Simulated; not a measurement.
# Geometry relaxation, with input and output: TiF₄

TiF₄, computed with wB97X-V/def2-SVP, RKS.

The geometry comes from this level: PBE0-D4/def2-TZVP. Figures and captions count atoms from 1; the log counts them from 0 in places.

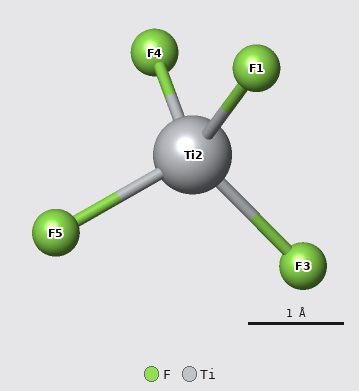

Figure 1. The starting structure (ball-and-stick view, seen at a tilt; atoms are numbered from 1 in the order of the input). Sticks mark near contacts. Bond lengths as drawn: F–Ti 1.74 Å.

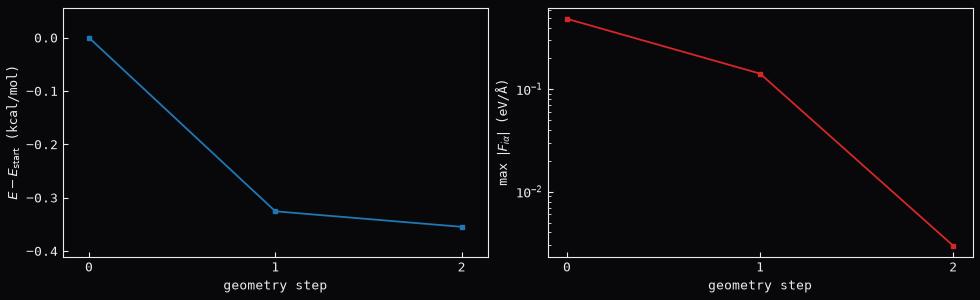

Figure 2. Progress of the relaxation, step by step (the first geometry is step 0 here and step 1 in the log). Over 2 geometry steps the energy falls by 0.35 kcal/mol. The largest force component goes from 0.49 to 0.003 eV/Å. The largest moves after the best rigid fit, 0.014 Å, are those of F1, F3, F4 and F5. Ti stays in place. Among the contacts that change: F1–Ti2 1.740 → 1.726 Å. (Atoms are counted from 1 in the order of the input.)

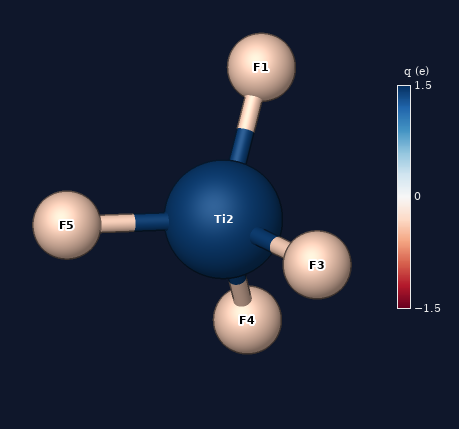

Figure 3. Mulliken charges, as the colour of each atom (ball-and-stick view, seen at a tilt; atoms are numbered from 1 in the order of the input). By element: F −0.36 and Ti +1.43 e.

These pictures come from the run below.

Input file:
```yaml
crystal:
  periodic: [false, false, false]
  atoms:
    - {symbol: F, position_ang: [0.175050, -0.756690, 1.556510]}
    - {symbol: Ti, position_ang: [-0.000010, 0.000040, 0.000020]}
    - {symbol: F, position_ang: [-1.250130, 1.207040, 0.079520]}
    - {symbol: F, position_ang: [-0.427660, -1.200750, -1.183680]}
    - {symbol: F, position_ang: [1.502740, 0.750380, -0.452370]}
basis:
  gaussian:
    orbitals: def2-SVP
hamiltonian:
  xc: {name: wB97X-V}
relax: {}
```

Launched with:
```bash
dft run input.yaml --threads 1 --pin off --max-ram 3480MiB --events-out events.jsonl --progress --plain --runs-dir runs
```

Log:
```
The last accepted step is kept in runs//last_step.txt (removed where the run ends without a failure and the disk answers)
Functional definition: wB97X-V
  name "wB97X-V"
  parameter omega = 0.3/bohr
  parameter cx = 0.167
  parameter cx1 = 0.603
  parameter cx2 = 1.194
  parameter css0 = 0.556
  parameter css1 = -0.257
  parameter cos0 = 1.219
  parameter cos1 = -1.850
  parameter b = 6.0
  parameter c = 0.01
  exchange = spin_sum(e_x_unif_sr(omega)*poly(b97_u_x, 1 - cx, cx1, cx2)) + cx*exact_x_sr(omega) + exact_x_lr(omega)
  correlation = spin_sum(e_c_pw_same_spin*poly(b97_u_same, css0, css1))
      + integral(e_c_pw_opposite_spin*poly(b97_u_opposite, cos0, cos1)) + vv10(b, c)
952 factors; integrals over basis functions are off by at most 1.7e-4 eV
201 factors; integrals over basis functions are off by at most 7.1e-7 eV
mean field evaluation 1: about -33960.6913 eV, gradient 7.4e1 eV
mean field evaluation 2: about -33883.3881 eV, gradient 2.6e2 eV
mean field evaluation 4: about -33971.6435 eV, gradient 6.1e0 eV
mean field evaluation 8: about -33971.7317 eV, gradient 6.3e-2 eV
mean field evaluation 16: about -33971.7318 eV, gradient 1.1e-5 eV
mean field -33971.73175312 eV, -1248.4381150603 hartree, gradient 1.1e-5 eV, S^2 0.000000; 0 other end points of the search recorded, 0 dependent functions left out
the calculation of the forces begins
reference -33971.73174819 eV, -1248.4381148790 hartree; 29, 29 occupied and 58, 58 virtual orbitals, 952 factors
relax step   1: F+E_penalty+E_count = -33971.73175312 eV  Δ(F+E_penalty+E_count) = +0.000e0 eV  max|allowed force component| = 4.875e-1 eV/Å  Δτ_max = 0.0000 Å  (26 SCF iters, accepted)
these checks for a lower state are left out or cut short: starts, cluster_reference, orbital_swaps, neighbouring_geometries, increment
952 factors; integrals over basis functions are off by at most 1.9e-4 eV
201 factors; integrals over basis functions are off by at most 7.2e-7 eV
mean field -33971.74586601 eV, -1248.4386336994 hartree, gradient 7.0e-6 eV, S^2 0.000000; 0 other end points of the search recorded, 0 dependent functions left out
the calculation of the forces begins
reference -33971.74586105 eV, -1248.4386335171 hartree; 29, 29 occupied and 58, 58 virtual orbitals, 952 factors
relax step   2: F+E_penalty+E_count = -33971.74586601 eV  Δ(F+E_penalty+E_count) = -1.411e-2 eV  max|allowed force component| = 1.423e-1 eV/Å  Δτ_max = 0.0100 Å  (32 SCF iters, accepted)
these checks for a lower state are left out or cut short: starts, cluster_reference, orbital_swaps, neighbouring_geometries, increment
952 factors; integrals over basis functions are off by at most 1.9e-4 eV
201 factors; integrals over basis functions are off by at most 7.2e-7 eV
mean field -33971.74712793 eV, -1248.4386800744 hartree, gradient 7.0e-6 eV, S^2 0.000000; 0 other end points of the search recorded, 0 dependent functions left out
the calculation of the forces begins
reference -33971.74712296 eV, -1248.4386798916 hartree; 29, 29 occupied and 58, 58 virtual orbitals, 952 factors
relax step   3: F+E_penalty+E_count = -33971.74712793 eV  Δ(F+E_penalty+E_count) = -1.262e-3 eV  max|allowed force component| = 2.968e-3 eV/Å  Δτ_max = 0.0041 Å  (32 SCF iters, accepted)
952 factors; integrals over basis functions are off by at most 1.9e-4 eV
201 factors; integrals over basis functions are off by at most 7.2e-7 eV
mean field evaluation 32: about -33971.7471 eV, gradient 7.0e-6 eV
mean field -33971.74712793 eV, -1248.4386800744 hartree, gradient 7.0e-6 eV, S^2 0.000000; 1 other end points of the search recorded, 0 dependent functions left out
the calculation of the forces begins
reference -33971.74712296 eV, -1248.4386798916 hartree; 29, 29 occupied and 58, 58 virtual orbitals, 952 factors
Total energy: -33971.74712296 eV, -1248.4386798916 hartree
Atom 0 at     0.173692    -0.750600     1.543960 Å, force     0.000387    -0.001454     0.002968 eV/Å
Atom 1 at    -0.000004     0.000010     0.000004 Å, force     0.000005    -0.000033    -0.000018 eV/Å
Atom 2 at    -1.240024     1.197311     0.078819 Å, force    -0.002359     0.002306     0.000093 eV/Å
Atom 3 at    -0.424304    -1.191099    -1.174138 Å, force    -0.000907    -0.002318    -0.002257 eV/Å
Atom 4 at     1.490630     0.744396    -0.448645 Å, force     0.002874     0.001499    -0.000786 eV/Å
Dipole moment:    -0.000003     0.000010     0.000006 e Å
```

Trajectory as extended XYZ (Å, eV, eV/Å), 3 frames, from step=1 to step=3:
```
5
Properties=species:S:1:pos:R:3:forces:R:3 step=1 energy=-33971.73175
F     0.1751   -0.7567    1.5565   -0.0547   0.2371  -0.4875
Ti    0.0000    0.0000    0.0000   -0.0001  -0.0004  -0.0001
F    -1.2501    1.2070    0.0795    0.3917  -0.3781  -0.0251
F    -0.4277   -1.2007   -1.1837    0.1336   0.3761   0.3708
F     1.5027    0.7504   -0.4524   -0.4706  -0.2347   0.1420
5
Properties=species:S:1:pos:R:3:forces:R:3 step=2 energy=-33971.74587
F     0.1741   -0.7524    1.5476   -0.0159   0.0692  -0.1423
Ti    0.0000    0.0000    0.0000   -0.0001  -0.0001   0.0000
F    -1.2429    1.2001    0.0790    0.1144  -0.1104  -0.0074
F    -0.4253   -1.1939   -1.1769    0.0389   0.1097   0.1082
F     1.4941    0.7461   -0.4497   -0.1373  -0.0684   0.0415
5
Properties=species:S:1:pos:R:3:forces:R:3 step=3 energy=-33971.74713
F     0.1737   -0.7506    1.5440    0.0004  -0.0015   0.0030
Ti    0.0000    0.0000    0.0000    0.0000   0.0000   0.0000
F    -1.2400    1.1973    0.0788   -0.0024   0.0023   0.0001
F    -0.4243   -1.1911   -1.1741   -0.0009  -0.0023  -0.0023
F     1.4906    0.7444   -0.4486    0.0029   0.0015  -0.0008
```

Key numbers:

| quantity | value |
| --- | --- |
| outcome | converged |
| total energy | −1248.438680 hartree |
| basis functions | 87 |
| largest force | 0.003 eV/Å |
| SCF solution under orbital rotations | stable |
| dipole moment | 0.00 D |
| hardware | 1 thread of Arm Neoverse V2, 24 GiB of memory available, shared host |
| wall time | 53 s |
| peak memory | 0.28 GiB |
